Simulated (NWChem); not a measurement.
# Single-point calculation of ZnNH$_{3}$

The run: single-point calculation of ZnNH$_{3}$. Method and program: M06-2X/STO-3G, RKS (NWChem 7.3.0).

The run did not end well.

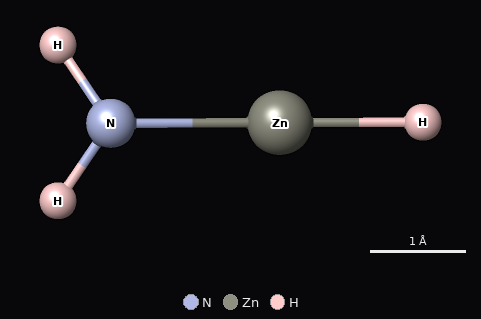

*The input geometry (ball-and-stick view, seen on its broad side). Sticks mark near contacts.*

Bond lengths as drawn: H–N 1.01 Å, H–Zn 1.52 Å and N–Zn 1.82 Å.

The input:
```
start h3nzn
title "H3NZn M06-2X"
memory stack 880 mb heap 220 mb global 1100 mb
charge 0
geometry noautosym nocenter noautoz
 N       -4.603780       0.039410       6.291160
 Zn      -2.943050      -0.104560       5.568900
 H       -4.766650      -0.255970       7.242140
 H       -5.415210      -0.192480       5.737970
 H       -1.545080      -0.124930       4.965270
 bqN     -1.038820     0.204270    -1.107820
 bqMg     0.039780     0.010170     0.418580
 bqS      1.330680    -0.219830     2.296280
 bqH     -1.185520     1.053270    -1.632620
 bqH     -1.575320    -0.522130    -1.557620
 bqH      2.429180    -0.525730     1.583180
end
basis spherical bse
 N library STO-3G
 Zn library STO-3G
 H library STO-3G
 bqN library N STO-3G
 bqMg library Mg STO-3G
 bqS library S STO-3G
 bqH library H STO-3G
end
dft
 xc m06-2x
 grid fine
 convergence energy 1e-08
 maxiter 100
 mulliken
 print low
end
task dft energy
```

Hardware: 1 thread of Intel Xeon (Emerald Rapids), 16 GiB of memory available, shared host.

Command:
```bash
nwchem h3nzn.nw > h3nzn.out
```

Output:
```
Northwest Computational Chemistry Package (NWChem) 7.3.0
             --------------------------------------------------------

           Job information
           ---------------

    nwchem branch   = 7.3.0
    use scalapack   = T
    input           = h3nzn.nw
    prefix          = h3nzn.
    data base       = ./h3nzn.db
    status          = startup
    nproc           =        1

           Memory information
           ------------------

    heap     =     28835838 doubles =      220.0 Mbytes
    stack    =    115343355 doubles =      880.0 Mbytes
    global   =    144179200 doubles =     1100.0 Mbytes (distinct from heap & stack)
    total    =    288358393 doubles =     2200.0 Mbytes
    verify   = yes
    hardfail = no

           Directory information
           ---------------------

  0 permanent = .
  0 scratch   = .

                                NWChem Input Module
                                -------------------

                                   H3NZn M06-2X
                                   ------------

 Scaling coordinates for geometry "geometry" by  1.889725989
 (inverse scale =  0.529177249)

                             Geometry "geometry" -> ""
                             -------------------------

 Output coordinates in angstroms (scale by  1.889725989 to convert to a.u.)

  No.       Tag          Charge          X              Y              Z
 ---- ---------------- ---------- -------------- -------------- --------------
    1 N                    7.0000    -4.60378000     0.03941000     6.29116000
    2 Zn                  30.0000    -2.94305000    -0.10456000     5.56890000
    3 H                    1.0000    -4.76665000    -0.25597000     7.24214000
    4 H                    1.0000    -5.41521000    -0.19248000     5.73797000
    5 H                    1.0000    -1.54508000    -0.12493000     4.96527000
    6 bqN                  0.0000    -1.03882000     0.20427000    -1.10782000
    7 bqMg                 0.0000     0.03978000     0.01017000     0.41858000
    8 bqS                  0.0000     1.33068000    -0.21983000     2.29628000
    9 bqH                  0.0000    -1.18552000     1.05327000    -1.63262000
   10 bqH                  0.0000    -1.57532000    -0.52213000    -1.55762000
   11 bqH                  0.0000     2.42918000    -0.52573000     1.58318000

      Atomic Mass
      -----------

      N                 14.003070
      Zn                63.929100
      H                  1.007825

 Effective nuclear repulsion energy (a.u.)      93.4423314140

            Nuclear Dipole moment (a.u.)
            ----------------------------
        X                 Y               Z
 ---------------- ---------------- ----------------
  -249.9066243872    -6.4899048598   432.8426825472

            XYZ format geometry
            -------------------
    11
 geometry
 N                    -4.60378000     0.03941000     6.29116000
 Zn                   -2.94305000    -0.10456000     5.56890000
 H                    -4.76665000    -0.25597000     7.24214000
 H                    -5.41521000    -0.19248000     5.73797000
 H                    -1.54508000    -0.12493000     4.96527000
 bqN                  -1.03882000     0.20427000    -1.10782000
 bqMg                  0.03978000     0.01017000     0.41858000
 bqS                   1.33068000    -0.21983000     2.29628000
 bqH                  -1.18552000     1.05327000    -1.63262000
 bqH                  -1.57532000    -0.52213000    -1.55762000
 bqH                   2.42918000    -0.52573000     1.58318000

 ==============================================================================
                                internuclear distances
 ------------------------------------------------------------------------------
       center one      |      center two      | atomic units |  angstroms
 ------------------------------------------------------------------------------
    2 Zn               |   1 N                |     3.43307  |     1.81670
    3 H                |   1 N                |     1.90679  |     1.00903
    4 H                |   1 N                |     1.90686  |     1.00906
    5 H                |   2 Zn               |     2.87779  |     1.52286
    7 bqMg             |   6 bqN              |     3.55095  |     1.87908
    8 bqS              |   6 bqN              |     7.87866  |     4.16921
    8 bqS              |   7 bqMg             |     4.32788  |     2.29021
    9 bqH              |   6 bqN              |     1.90641  |     1.00883
    9 bqH              |   7 bqMg             |     4.92666  |     2.60707
   10 bqH              |   6 bqN              |     1.90648  |     1.00887
   10 bqH              |   7 bqMg             |     4.92681  |     2.60716
   10 bqH              |   9 bqH              |     3.07012  |     1.62464
   11 bqH              |   7 bqMg             |     5.12416  |     2.71159
   11 bqH              |   8 bqS              |     2.54152  |     1.34491
 ------------------------------------------------------------------------------
                         number of included internuclear distances:         14
 ==============================================================================

 ==============================================================================
                                 internuclear angles
 ------------------------------------------------------------------------------
        center 1       |       center 2       |       center 3       |  degrees
 ------------------------------------------------------------------------------
    2 Zn               |   1 N                |   3 H                |   119.94
    2 Zn               |   1 N                |   4 H                |   119.93
    3 H                |   1 N                |   4 H                |   108.64
    1 N                |   2 Zn               |   5 H                |   176.22
    6 bqN              |   7 bqMg             |   8 bqS              |   179.25
    7 bqMg             |   6 bqN              |   9 bqH              |   126.37
    7 bqMg             |   6 bqN              |  10 bqH              |   126.37
    8 bqS              |   6 bqN              |   9 bqH              |   126.37
    8 bqS              |   6 bqN              |  10 bqH              |   126.37
    9 bqH              |   6 bqN              |  10 bqH              |   107.26
    6 bqN              |   7 bqMg             |   8 bqS              |   179.25
    7 bqMg             |   6 bqN              |   9 bqH              |   126.37
    7 bqMg             |   6 bqN              |  10 bqH              |   126.37
    6 bqN              |   7 bqMg             |  11 bqH              |   151.06
    8 bqS              |   7 bqMg             |   9 bqH              |   161.83
    8 bqS              |   7 bqMg             |  10 bqH              |   161.83
    7 bqMg             |   8 bqS              |  11 bqH              |    92.78
    7 bqMg             |   9 bqH              |  10 bqH              |    71.85
    9 bqH              |   7 bqMg             |  11 bqH              |   146.22
   10 bqH              |   7 bqMg             |  11 bqH              |   146.21
    8 bqS              |   7 bqMg             |   6 bqN              |   179.25
    6 bqN              |   8 bqS              |  11 bqH              |    93.12
    7 bqMg             |   8 bqS              |  11 bqH              |    92.78
    9 bqH              |   6 bqN              |   7 bqMg             |   126.37
    9 bqH              |   6 bqN              |  10 bqH              |   107.26
    7 bqMg             |   9 bqH              |  10 bqH              |    71.85
   10 bqH              |   6 bqN              |   7 bqMg             |   126.37
   10 bqH              |   6 bqN              |   9 bqH              |   107.26
   10 bqH              |   9 bqH              |   7 bqMg             |    71.85
   11 bqH              |   8 bqS              |   7 bqMg             |    92.78
 ------------------------------------------------------------------------------
                            number of included internuclear angles:         30
 ==============================================================================

                      Basis "ao basis" -> "" (spherical)
                      -----
  [basis functions not shown]

 Summary of "ao basis" -> "" (spherical)
 ------------------------------------------------------------------------------
       Tag                 Description            Shells   Functions and Types
 ---------------- ------------------------------  ------  ---------------------
 N                           STO-3G                  3        5   2s1p
 Zn                          STO-3G                  8       18   4s3p1d
 H                           STO-3G                  1        1   1s
 bqN                         STO-3G                  3        5   2s1p
 bqMg                        STO-3G                  5        9   3s2p
 bqS                         STO-3G                  5        9   3s2p
 bqH                         STO-3G                  1        1   1s

                                 NWChem DFT Module
                                 -----------------

                                   H3NZn M06-2X

  Caching 1-el integrals
   Time after variat. SCF:      0.1

     ---------------------------------------------
      Total Density - Mulliken Population Analysis
     ---------------------------------------------

    Atom       Charge   Shell Charges
 -----------   ------   -------------------------------------------------------
    1 N    7     8.31   2.00  1.76  4.55
    2 Zn  30    24.32   2.00  2.00  6.00  2.00  5.94  1.92  4.28  0.19
    3 H    1     0.84   0.84
    4 H    1     0.84   0.84
    5 H    1     1.69   1.69
    6 X    0     0.25   0.00  0.24  0.00
    7 X    0     1.99   0.00  0.08 -0.00  1.64  0.27
    8 X    0     1.46   0.00  0.04 -0.00  1.40  0.01
    9 X    0     0.08   0.08
   10 X    0     0.08   0.08
   11 X    0     0.16   0.16
   Time prior to 1st pass:      0.1

           Memory utilization after 1st SCF pass:
           Heap Space remaining (MW):        0.00                 843
          Stack Space remaining (MW):      115.34           115342796

   convergence    iter        energy       DeltaE   RMS-Dens  Diis-err    time
 ---------------- ----- ----------------- --------- --------- ---------  ------
 d= 0,ls=0.0,diis     1  -1782.9835560464 -1.88D+03  1.39D-01  5.28D+01     1.0
 d= 0,ls=0.0,diis     2  -1804.6347515828 -2.17D+01  2.03D-01  9.91D+00     1.4
 d= 0,ls=0.0,diis     3  -1801.8554003532  2.78D+00  3.30D-02  2.28D+01     1.9
 d= 0,ls=0.0,diis     4  -1802.3181152276 -4.63D-01  1.34D-02  3.22D+01     2.3
 d= 0,ls=0.0,diis     5  -1801.3121126331  1.01D+00  5.16D-03  3.26D+01     2.8
 d= 0,ls=0.0,diis     6  -1801.5157768195 -2.04D-01  8.43D-03  3.36D+01     3.2
 d= 0,ls=0.0,diis     7  -1802.0473582417 -5.32D-01  1.49D-03  3.38D+01     3.7
 d= 0,ls=0.0,diis     8  -1802.1449175338 -9.76D-02  1.20D-01  3.35D+01     4.2
 d= 0,ls=0.5,diis     9  -1812.2804212174 -1.01D+01  2.16D-02  6.72D+00     4.6
 d= 0,ls=0.5,diis    10  -1812.8749122815 -5.94D-01  3.20D-02  5.27D+00     5.1
 d= 0,ls=0.5,diis    11  -1813.5088320375 -6.34D-01  2.82D-02  2.79D+00     5.5
 d= 0,ls=0.5,diis    12  -1813.8635869852 -3.55D-01  2.41D-02  1.36D+00     6.0
 d= 0,ls=0.5,diis    13  -1814.0571833269 -1.94D-01  1.74D-02  5.81D-01     6.4
 d= 0,ls=0.5,diis    14  -1814.1659126430 -1.09D-01  1.32D-02  1.78D-01     6.9
 d= 0,ls=0.5,diis    15  -1814.2223874028 -5.65D-02  8.71D-03  4.66D-02     7.4
  Resetting Diis
 d= 0,ls=0.5,diis    16  -1814.2479312446 -2.55D-02  7.61D-03  1.94D-02     7.8
 d= 0,ls=0.5,diis    17  -1814.2652393239 -1.73D-02  2.75D-03  1.02D-02     8.5
 d= 0,ls=0.5,diis    18  -1814.2702948869 -5.06D-03  3.02D-03  7.89D-03     9.1
 d= 0,ls=0.5,diis    19  -1814.2752490442 -4.95D-03  4.22D-03  5.69D-03     9.8
 d= 0,ls=0.5,diis    20  -1814.2808596767 -5.61D-03  4.69D-03  3.17D-03    10.4
 d= 0,ls=0.5,diis    21  -1814.2848794244 -4.02D-03  2.29D-03  2.62D-03    11.0
 d= 0,ls=0.5,diis    22  -1814.2862668978 -1.39D-03  1.62D-03  1.38D-03    11.7
 d= 0,ls=0.5,diis    23  -1814.2870168033 -7.50D-04  1.28D-03  6.76D-04    12.3
 d= 0,ls=0.5,diis    24  -1814.2874985192 -4.82D-04  8.87D-04  2.62D-04    13.0
 d= 0,ls=0.5,diis    25  -1814.2877591062 -2.61D-04  9.31D-04  1.82D-04    13.6
 d= 0,ls=0.5,diis    26  -1814.2880121037 -2.53D-04  1.16D-03  1.39D-04    14.3
 d= 0,ls=0.5,diis    27  -1814.2882808120 -2.69D-04  8.82D-04  1.09D-04    15.0
 d= 0,ls=0.5,diis    28  -1814.2884543837 -1.74D-04  1.01D-03  8.23D-05    15.6
 d= 0,ls=0.5,diis    29  -1814.2886208412 -1.66D-04  9.09D-04  6.94D-05    16.3
 d= 0,ls=0.5,diis    30  -1814.2887491658 -1.28D-04  7.85D-04  5.42D-05    16.9
 d= 0,ls=0.5,diis    31  -1814.2888435112 -9.43D-05  5.67D-04  4.32D-05    17.5
 d= 0,ls=0.5,diis    32  -1814.2889047519 -6.12D-05  4.57D-04  3.11D-05    18.2
 d= 0,ls=0.5,diis    33  -1814.2889494806 -4.47D-05  4.37D-04  2.70D-05    18.8
 d= 0,ls=0.5,diis    34  -1814.2889902383 -4.08D-05  3.68D-04  2.26D-05    19.5
 d= 0,ls=0.5,diis    35  -1814.2890238001 -3.36D-05  3.93D-04  1.94D-05    20.1
 d= 0,ls=0.5,diis    36  -1814.2890596472 -3.58D-05  3.09D-04  1.81D-05    20.8
 d= 0,ls=0.5,diis    37  -1814.2890870920 -2.74D-05  2.65D-04  1.63D-05    21.4
 d= 0,ls=0.5,diis    38  -1814.2891109554 -2.39D-05  9.44D-05  1.57D-05    22.1
 d= 0,ls=0.5,diis    39  -1814.2891183481 -7.39D-06  1.37D-04  1.55D-05    22.7
 d= 0,ls=0.5,diis    40  -1814.2891303039 -1.20D-05  7.76D-05  1.52D-05    23.4
 d= 0,ls=0.5,diis    41  -1814.2891366248 -6.32D-06  3.00D-05  1.61D-05    24.0
 d= 0,ls=0.5,diis    42  -1814.2891357535  8.71D-07  2.87D-05  1.83D-05    24.7
 d= 0,ls=0.5,diis    43  -1814.2891337255  2.03D-06  8.02D-05  1.93D-05    25.3
 d= 0,ls=0.5,diis    44  -1814.2891272236  6.50D-06  7.62D-05  2.08D-05    26.0
 d= 0,ls=0.5,diis    45  -1814.2891215136  5.71D-06  1.46D-04  2.04D-05    26.6
 d= 0,ls=0.5,diis    46  -1814.2891091893  1.23D-05  6.90D-05  2.28D-05    27.3
 d= 0,ls=0.5,diis    47  -1814.2891039128  5.28D-06  3.17D-05  2.01D-05    27.9
 d= 0,ls=0.5,diis    48  -1814.2891042228 -3.10D-07  2.65D-05  1.75D-05    28.6
 d= 0,ls=0.5,diis    49  -1814.2891046350 -4.12D-07  1.95D-05  1.68D-05    29.2
 d= 0,ls=0.5,diis    50  -1814.2891056389 -1.00D-06  9.15D-05  1.64D-05    29.9
 d= 0,ls=0.5,diis    51  -1814.2891133377 -7.70D-06  8.11D-05  1.51D-05    30.5
 d= 0,ls=0.5,diis    52  -1814.2891201217 -6.78D-06  3.73D-05  1.50D-05    31.2
 d= 0,ls=0.5,diis    53  -1814.2891226384 -2.52D-06  9.94D-05  1.55D-05    31.8
 d= 0,ls=0.5,diis    54  -1814.2891145446  8.09D-06  9.21D-05  1.88D-05    32.5
 d= 0,ls=0.5,diis    55  -1814.2891066522  7.89D-06  7.24D-05  1.99D-05    33.1
 d= 0,ls=0.5,diis    56  -1814.2891007132  5.94D-06  7.62D-05  1.94D-05    33.8
 d= 0,ls=0.5,diis    57  -1814.2890947938  5.92D-06  7.26D-05  1.90D-05    34.4
 d= 0,ls=0.5,diis    58  -1814.2890890587  5.74D-06  5.29D-05  1.88D-05    35.1
 d= 0,ls=0.5,diis    59  -1814.2890851618  3.90D-06  4.74D-05  1.80D-05    35.7
 d= 0,ls=0.5,diis    60  -1814.2890852439 -8.21D-08  4.24D-05  1.65D-05    36.4
 d= 0,ls=0.5,diis    61  -1814.2890878044 -2.56D-06  2.38D-05  1.55D-05    37.0
 d= 0,ls=0.5,diis    62  -1814.2890889588 -1.15D-06  6.28D-05  1.51D-05    37.7
 d= 0,ls=0.5,diis    63  -1814.2890856185  3.34D-06  4.46D-05  1.60D-05    38.3
 d= 0,ls=0.5,diis    64  -1814.2890837007  1.92D-06  8.46D-05  1.59D-05    39.0
 d= 0,ls=0.5,diis    65  -1814.2890894730 -5.77D-06  5.97D-05  1.44D-05    39.7
 d= 0,ls=0.5,diis    66  -1814.2890892836  1.89D-07  9.65D-05  1.49D-05    40.3
 d= 0,ls=0.5,diis    67  -1814.2890921421 -2.86D-06  7.28D-05  1.45D-05    41.0
 d= 0,ls=0.5,diis    68  -1814.2890927852 -6.43D-07  1.08D-04  1.44D-05    41.6
 d= 0,ls=0.5,diis    69  -1814.2891004872 -7.70D-06  1.04D-04  1.35D-05    42.3
 d= 0,ls=0.5,diis    70  -1814.2891081312 -7.64D-06  7.69D-05  1.34D-05    42.9
 d= 0,ls=0.5,diis    71  -1814.2891026065  5.52D-06  1.79D-04  1.55D-05    43.5
 d= 0,ls=0.5,diis    72  -1814.2890880798  1.45D-05  1.19D-04  1.95D-05    44.2
 d= 0,ls=0.5,diis    73  -1814.2890795951  8.48D-06  8.97D-05  1.82D-05    44.8
 d= 0,ls=0.5,diis    74  -1814.2890731916  6.40D-06  1.98D-04  1.68D-05    45.5
 d= 0,ls=0.5,diis    75  -1814.2890584194  1.48D-05  2.48D-04  1.93D-05    46.1
 d= 0,ls=0.5,diis    76  -1814.2890396672  1.88D-05  1.59D-04  2.23D-05    46.8
 d= 0,ls=0.5,diis    77  -1814.2890281841  1.15D-05  1.71D-04  2.03D-05    47.4
 d= 0,ls=0.5,diis    78  -1814.2890177696  1.04D-05  2.76D-04  1.62D-05    48.1
 d= 0,ls=0.5,diis    79  -1814.2890001029  1.77D-05  3.91D-04  1.91D-05    48.7
 d= 0,ls=0.5,diis    80  -1814.2889769071  2.32D-05  4.89D-04  2.28D-05    49.4
 d= 0,ls=0.5,diis    81  -1814.2889565149  2.04D-05  2.56D-04  1.84D-05    50.0
 d= 0,ls=0.5,diis    82  -1814.2889432964  1.32D-05  4.64D-04  1.76D-05    50.7
 d= 0,ls=0.5,diis    83  -1814.2889326218  1.07D-05  3.59D-04  1.44D-05    51.3
 d= 0,ls=0.5,diis    84  -1814.2889264096  6.21D-06  2.89D-04  1.21D-05    52.0
 d= 0,ls=0.5,diis    85  -1814.2889255717  8.38D-07  2.37D-04  9.38D-06    52.6
 d= 0,ls=0.5,diis    86  -1814.2889267633 -1.19D-06  2.01D-04  8.19D-06    53.3
 d= 0,ls=0.5,diis    87  -1814.2889278470 -1.08D-06  1.31D-04  7.84D-06    53.9
 d= 0,ls=0.5,diis    88  -1814.2889315201 -3.67D-06  7.46D-05  6.27D-06    54.6
 d= 0,ls=0.5,diis    89  -1814.2889338939 -2.37D-06  4.13D-05  6.21D-06    55.2
 d= 0,ls=0.5,diis    90  -1814.2889348807 -9.87D-07  2.53D-05  6.19D-06    55.9
 d= 0,ls=0.5,diis    91  -1814.2889357036 -8.23D-07  4.82D-05  6.02D-06    56.5
 d= 0,ls=0.5,diis    92  -1814.2889380978 -2.39D-06  4.72D-05  5.75D-06    57.2
 d= 0,ls=0.5,diis    93  -1814.2889387346 -6.37D-07  2.06D-05  5.95D-06    57.8
 d= 0,ls=0.5,diis    94  -1814.2889378143  9.20D-07  4.37D-05  6.02D-06    58.5
 d= 0,ls=0.5,diis    95  -1814.2889374254  3.89D-07  8.90D-05  5.93D-06    59.2
 d= 0,ls=0.5,diis    96  -1814.2889363278  1.10D-06  8.21D-05  5.99D-06    59.8
 d= 0,ls=0.5,diis    97  -1814.2889353299  9.98D-07  1.10D-04  6.00D-06    60.5
 d= 0,ls=0.5,diis    98  -1814.2889363328 -1.00D-06  6.49D-05  5.89D-06    61.1
 d= 0,ls=0.5,diis    99  -1814.2889331022  3.23D-06  3.75D-05  6.21D-06    61.8
 d= 0,ls=0.5,diis   100  -1814.2889323370  7.65D-07  5.05D-05  5.84D-06    62.4

      Calculation failed to converge
      ------------------------------

         Total DFT energy =    -1814.288933654027
      One electron energy =    -2719.190377328302
           Coulomb energy =      890.774555672170
    Exchange-Corr. energy =      -79.315443411890
 Nuclear repulsion energy =       93.442331413996

 Numeric. integr. density =       40.000018471953

     Total iterative time =     62.9s

     ---------------------------------------------
      Total Density - Mulliken Population Analysis
     ---------------------------------------------

    Atom       Charge   Shell Charges
 -----------   ------   -------------------------------------------------------
    1 N    7     7.55   2.00  1.57  3.98
    2 Zn  30    29.47   2.00  2.00  6.00  2.00  5.89  1.75  1.18  8.66
    3 H    1     0.86   0.86
    4 H    1     0.86   0.86
    5 H    1     1.26   1.26
    6 X    0     0.00   0.00  0.00 -0.00
    7 X    0     0.00   0.00  0.00 -0.00  0.00  0.00
    8 X    0     0.00   0.00  0.00 -0.00  0.00  0.00
    9 X    0     0.00   0.00
   10 X    0     0.00   0.00
   11 X    0     0.00   0.00

     -------------------------------------------
      Total Density - Lowdin Population Analysis
     -------------------------------------------

    Atom       Charge   Shell Charges
 -----------   ------   -------------------------------------------------------
    1 N    7     7.39   1.99  1.39  4.02
    2 Zn  30    29.54   2.00  2.00  5.99  2.00  5.84  1.73  1.33  8.66
    3 H    1     0.90   0.90
    4 H    1     0.90   0.90
    5 H    1     1.26   1.26
    6 X    0     0.00   0.00  0.00  0.00
    7 X    0     0.00   0.00  0.00  0.00  0.00  0.00
    8 X    0     0.00   0.00  0.00  0.00  0.00  0.00
    9 X    0     0.00   0.00
   10 X    0     0.00   0.00
   11 X    0     0.00   0.00
 ------------------------------------------------------------------------
 dft energy failed                                                                                  0
 ------------------------------------------------------------------------
 ------------------------------------------------------------------------
  current input line :
    35: task dft energy
 ------------------------------------------------------------------------
 ------------------------------------------------------------------------
 This type of error is most commonly associated with calculations not reaching convergence criteria
 ------------------------------------------------------------------------

0:dft energy failed:Received an Error in Communication
  Errorcode: -1
```

What the run reported:

```csv
quantity,value
outcome,not converged
wall time,64 s
peak memory,0.12 GiB
```

Diagnosis:

The run did not converge. Its last values are not results. Notes on the run: dft energy failed.
